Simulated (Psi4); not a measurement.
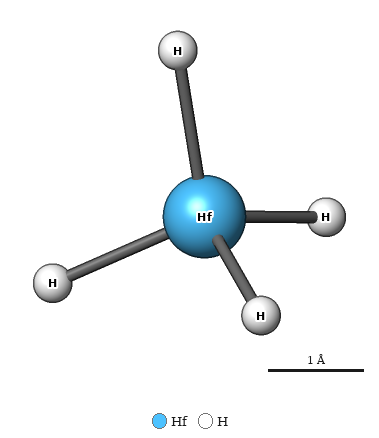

Fig. 1: The structure as given in the input (ball-and-stick view, seen at a tilt). Sticks mark near contacts.

## HfH4: excited-state calculation

The run: excited-state calculation of HfH4, SMILES [H][Hf]([H])([H])[H]. Method and program: TDA (B3LYP)/def2-TZVP, RKS, core potentials def2 (Psi4 1.11).

The geometry comes from this level: GFN2-xTB.

### The input (calc.py)
```python
import psi4

psi4.set_memory('1600 MB')
psi4.set_num_threads(1)
psi4.core.set_output_file('output.dat', False)

mol = psi4.geometry("""
0 1
Hf     0.000070     0.000180    -0.000140
H      0.010430    -0.017760     1.863600
H      1.753220     0.010280    -0.631130
H     -0.886000     1.525370    -0.601880
H     -0.877720    -1.518080    -0.630450
symmetry c1
""")

psi4.set_options(dict(basis='def2-TZVP', puream=True, scf_type='pk', dft_radial_points=99, dft_spherical_points=590, save_jk=True))

from psi4.driver.procrouting.response.scf_response import tdscf_excitations
result, w = psi4.energy('b3lyp', molecule=mol, return_wfn=True)
states = tdscf_excitations(w, states=3, tda=True)
for k, s in enumerate(states, 1):
    print(f"root {k}: {s['EXCITATION ENERGY'] * 27.211386:.4f} eV  f = {s['OSCILLATOR STRENGTH (LEN)']:.4f}  {s['SYMMETRY']}")
print('E =', round(result, 9))
```

Run on 1 thread of Intel Xeon (Sapphire Rapids), 16 GiB of memory available, shared host.

Run as:
```bash
python calc.py
```

### Log
```
=> Loading Basis Set <=

    Name: DEF2-TZVP
    Role: ORBITAL
    Keyword: BASIS

    !!!  WARNING: ECP capability is in beta. Please check occupations closely.  !!!

         ---------------------------------------------------------
                                   SCF
                              RKS Reference
                        1 Threads,   1525 MiB Core
         ---------------------------------------------------------

  ==> Geometry <==

    Molecular point group: c1
    Full point group: C1

    Geometry (in Angstrom), charge = 0, multiplicity = 1:

       Center              X                  Y                   Z               Mass
    ------------   -----------------  -----------------  -----------------  -----------------
         HF           0.000001917289     0.000004984952    -0.000003834578   179.946557000000
         H            0.010361917289    -0.017935015048     1.863736165422     1.007825032230
         H            1.753151917289     0.010104984952    -0.630993834578     1.007825032230
         H           -0.886068082711     1.525194984952    -0.601743834578     1.007825032230
         H           -0.877788082711    -1.518255015048    -0.630313834578     1.007825032230

  Running in c1 symmetry.

  Rotational constants: A =      1.80640  B =      1.80615  C =      1.80567 [cm^-1]
  Rotational constants: A =  54154.43228  B =  54147.10982  C =  54132.63955 [MHz]
  Nuclear repulsion =   14.673090977386636

  Charge       = 0
  Multiplicity = 1
  Electrons    = 16
  Nalpha       = 8
  Nbeta        = 8

  ==> Algorithm <==

  SCF Algorithm Type is PK.
  DIIS enabled.
  MOM disabled.
  Fractional occupation disabled.
  Guess Type is SAD.
  Energy threshold   = 1.00e-06
  Density threshold  = 1.00e-06
  Integral threshold = 1.00e-12

  ==> Primary Basis <==

  Basis Set: DEF2-TZVP
    Blend: DEF2-TZVP
    Number of shells: 30
    Number of basis functions: 64
    Number of Cartesian functions: 70
    Spherical Harmonics?: true
    Max angular momentum: 3

  Core potential: DEF2-TZVP
    Number of shells: 4
    Number of ECP primitives: 10
    Number of ECP core electrons: 60
    Max angular momentum: 3

  ==> DFT Potential <==

   => LibXC <=

    Version 7.1.2

   => Composite Functional: B3LYP <=

    B3LYP Hyb-GGA Exchange-Correlation Functional

    Deriv               =              1
    GGA                 =           TRUE
    Meta                =          FALSE

    Exchange Hybrid     =           TRUE
    MP2 Hybrid          =          FALSE

   => Exchange Functionals <=

    0.0800   Slater exchange
    0.7200         Becke 88

   => Exact (HF) Exchange <=

    0.2000               HF

   => Correlation Functionals <=

    0.1900   Vosko, Wilk & Nusair (VWN5_RPA)
    0.8100   Lee, Yang & Parr

   => LibXC Density Thresholds  <==

    XC_HYB_GGA_XC_B3LYP:  1.00E-15

   => Molecular Quadrature <=

    Radial Scheme          =       TREUTLER
    Pruning Scheme         =           NONE
    Nuclear Scheme         =       TREUTLER

    Blocking Scheme        =         OCTREE
    BS radius alpha        =              1
    Pruning alpha          =              1
    Radial Points          =             99
    Spherical Points       =            590
    Total Points           =         280778
    Total Blocks           =           2099
    Max Points             =            256
    Max Functions          =             64
    Weights Tolerance      =       1.00E-15

  ==> Integral Setup <==

  Using in-core PK algorithm.
   Calculation information:
      Number of atoms:                   5
      Number of AO shells:              30
      Number of primitives:             46
      Number of atomic orbitals:        70
      Number of basis functions:        64

      Integral cutoff                 1.00e-12
      Number of threads:                 1

  Performing in-core PK
  Using 4328480 doubles for integral storage.
  We computed 107898 shell quartets total.
  Whereas there are 108345 unique shell quartets.

  ==> DiskJK: Disk-Based J/K Matrices <==

    J tasked:                  Yes
    K tasked:                  Yes
    wK tasked:                  No
    Memory [MiB]:              663
    Schwarz Cutoff:          1E-12

  Cached 100.0% of DFT collocation blocks in 0.470 [GiB].

  Minimum eigenvalue in the overlap matrix is 1.0582981502E-02.
  Reciprocal condition number of the overlap matrix is 2.3078407705E-03.
    Using symmetric orthogonalization.

  ==> Pre-Iterations <==

  SCF Guess: Superposition of Atomic Densities via on-the-fly atomic UHF (no occupation information).

   -------------------------
    Irrep   Nso     Nmo
   -------------------------
     A         64      64
   -------------------------
    Total      64      64
   -------------------------

  ==> Iterations <==

                        Total Energy        Delta E     RMS |[F,P]|

   @RKS iter SAD:   -49.79939634829863   -4.97994e+01   0.00000e+00
   @RKS iter   1:   -50.31817803400057   -5.18782e-01   3.43487e-03 ADIIS/DIIS
   @RKS iter   2:   -50.33447844176357   -1.63004e-02   2.77076e-03 ADIIS/DIIS
   @RKS iter   3:   -50.35539473595407   -2.09163e-02   8.59471e-04 ADIIS/DIIS
   @RKS iter   4:   -50.35759873609418   -2.20400e-03   2.55460e-05 DIIS
   @RKS iter   5:   -50.35760161546962   -2.87938e-06   8.84818e-06 DIIS
   @RKS iter   6:   -50.35760184014511   -2.24675e-07   2.57650e-06 DIIS
   @RKS iter   7:   -50.35760186235562   -2.22105e-08   3.67031e-07 DIIS
  Energy and wave function converged.

  ==> Post-Iterations <==

   Electrons on quadrature grid:
      Ntotal   =   16.0000000848 ; deviation = 8.480e-08

    Orbital Energies [Eh]
    ---------------------

    Doubly Occupied:

       1A     -2.508717     2A     -1.346215     3A     -1.346207
       4A     -1.346202     5A     -0.354476     6A     -0.303633
       7A     -0.303593     8A     -0.303576

    Virtual:

       9A     -0.087806    10A     -0.087801    11A     -0.061294
      12A     -0.061292    13A     -0.061275    14A      0.045884
      15A      0.111386    16A      0.126422    17A      0.126454
      18A      0.126476    19A      0.163517    20A      0.163519
      21A      0.213398    22A      0.213443    23A      0.213458
      24A      0.327474    25A      0.327497    26A      0.327555
      27A      0.372594    28A      0.631629    29A      0.631688
      30A      0.631717    31A      0.672065    32A      0.672074
      33A      0.672093    34A      0.813703    35A      0.813711
      36A      0.813773    37A      0.885025    38A      0.885025
      39A      0.973188    40A      1.014129    41A      1.014174
      42A      1.014265    43A      1.434704    44A      1.607978
      45A      1.608075    46A      1.608101    47A      1.648314
      48A      1.648392    49A      1.683257    50A      1.683381
      51A      1.683466    52A      2.117564    53A      2.117646
      54A      2.117792    55A      2.134352    56A      2.592508
      57A      2.694670    58A      2.694750    59A      2.694941
      60A     35.007337    61A     35.007645    62A     35.007790
      63A     78.143047    64A    741.198108

    Final Occupation by Irrep:
              A
    DOCC [     8 ]
    NA   [     8 ]
    NB   [     8 ]

  @RKS Final Energy:   -50.35760186235562

   => Energetics <=

    Nuclear Repulsion Energy =             14.6730909773866358
    One-Electron Energy =                -110.1676550522897458
    Two-Electron Energy =                  51.1324418340493310
    DFT Exchange-Correlation Energy =      -5.9954796215018336
    Empirical Dispersion Energy =           0.0000000000000000
    VV10 Nonlocal Energy =                  0.0000000000000000
    Total Energy =                        -50.3576018623556152

Computation Completed

Properties will be evaluated at   0.000000,   0.000000,   0.000000 [a0]

Properties computed using the SCF density matrix

 Multipole Moments:

 ------------------------------------------------------------------------------------
     Multipole            Electronic (a.u.)      Nuclear  (a.u.)        Total (a.u.)
 ------------------------------------------------------------------------------------

 L = 1.  Multiply by 2.5417464519 to convert [e a0] to [Debye]
 Dipole X            :          0.0009885           -0.0006034            0.0003851
 Dipole Y            :          0.0020018           -0.0015689            0.0004329
 Dipole Z            :         -0.0018149            0.0012069           -0.0006081
 Magnitude           :                                                    0.0008399

 ------------------------------------------------------------------------------------

	total time  =          5 seconds =       0.08 minutes

******************************************************************************************
**********                               WARNING                                **********
**********       The names of excited state variables changed between 1.5       **********
**********     and 1.6. For a quick solution, remove the symmetry specifier     **********
**********   from the variable name. For full details, see 'Notes on Psivars'   **********
**********                        in the documentation.                         **********
******************************************************************************************

         ---------------------------------------------------------
                         TDSCF excitation energies
         ---------------------------------------------------------

  ==> Options <==

     Residual threshold  : 1.0000e-04
     Initial guess       : denominators
     Reference           : RHF
     Solver type         : TDA (Davidson)

  ==> Requested Excitations <==

      3 singlet states with A symmetry

  ==> Seeking the lowest 3 singlet states with A symmetry

                         Generalized Davidson Solver

  ==> Options <==

    Max number of iterations        = 60
    Eigenvector tolerance           = 1.0000e-04
    Max number of expansion vectors = 600

  => Iterations <=
                           Max[D[value]]     Max[|R|]   # vectors
  DavidsonSolver iter   1:   1.58506e-01  2.03861e-02     12
  DavidsonSolver iter   2:   7.26258e-04  2.35530e-03     15
  DavidsonSolver iter   3:   2.41754e-05  1.56382e-03     18
  DavidsonSolver iter   4:   4.16664e-06  5.04034e-04     21
  DavidsonSolver iter   5:   2.24763e-07  4.92741e-05     24      Converged

******************************************************************************************
**********                               WARNING                                **********
**********  Length-gauge rotatory strengths are **NOT** gauge-origin invariant  **********
******************************************************************************************

                                    Excitation Energy         Total Energy        Oscillator Strength             Rotatory Strength
     #   Sym: GS->ES (Trans)        au              eV              au          au (length)    au (velocity)    au (length)    au (velocity)
    ---- -------------------- --------------- --------------- --------------- --------------- --------------- --------------- ---------------
     1        A->A (1 A)       0.15773         4.29197        -50.19987        0.0000          0.0000         -0.0000          0.0000
     2        A->A (1 A)       0.15774         4.29228        -50.19986        0.0000          0.0000          0.0001          0.0002
     3        A->A (1 A)       0.15775         4.29271        -50.19985        0.0000          0.0000         -0.0000         -0.0001

Contributing excitations
Only contributions with abs(coeff) > 1.00e-01 will be printed:

Excited State    1 (1 A):   0.15773 au   288.87 nm f = 0.0000
  Sums of squares: Xssq =  1.000000e+00
      6a  ->   9a     0.168941 ( 2.854%)
      7a  ->   9a    -0.662054 (43.832%)
      7a  ->  10a     0.262512 ( 6.891%)
      8a  ->   9a     0.334342 (11.178%)
      8a  ->  10a     0.586493 (34.397%)

Excited State    2 (1 A):   0.15774 au   288.85 nm f = 0.0000
  Sums of squares: Xssq =  1.000000e+00
      6a  ->   9a    -0.530385 (28.131%)
      7a  ->   9a    -0.568343 (32.301%)
      7a  ->  10a     0.297469 ( 8.849%)
      8a  ->   9a    -0.346101 (11.979%)
      8a  ->  10a    -0.423699 (17.952%)

Excited State    3 (1 A):   0.15775 au   288.82 nm f = 0.0000
  Sums of squares: Xssq =  1.000000e+00
      6a  ->   9a    -0.118630 ( 1.407%)
      6a  ->  10a    -0.814466 (66.336%)
      7a  ->   9a     0.181316 ( 3.288%)
      7a  ->  10a     0.203724 ( 4.150%)
      8a  ->   9a    -0.373176 (13.926%)
      8a  ->  10a     0.318391 (10.137%)

******************************************************************************************
**********                               WARNING                                **********
**********       The names of excited state variables changed between 1.5       **********
**********     and 1.6. For a quick solution, remove the symmetry specifier     **********
**********   from the variable name. For full details, see 'Notes on Psivars'   **********
**********                        in the documentation.                         **********
******************************************************************************************
```

### Standard output
```
root 1: 4.2920 eV  f = 0.0000  A
root 2: 4.2923 eV  f = 0.0000  A
root 3: 4.2927 eV  f = 0.0000  A
E = -50.357601862
```

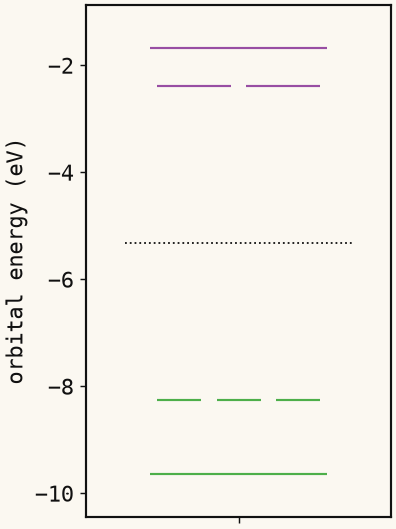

Fig. 2: Orbital energies near the frontier; the dotted line parts filled from empty levels, and levels within 0.02 eV of each other stand side by side. Highest filled −8.26 eV, lowest empty −2.39 eV, 5.87 eV apart.

### Key numbers

```tsv
quantity	value
outcome	converged
total energy	−50.357602 hartree
basis functions	64
HOMO	−8.26 eV
LUMO	−2.39 eV
dipole moment	0.00 D
lowest excitation	4.29 eV
wall time	15 s
peak memory	0.74 GiB
```
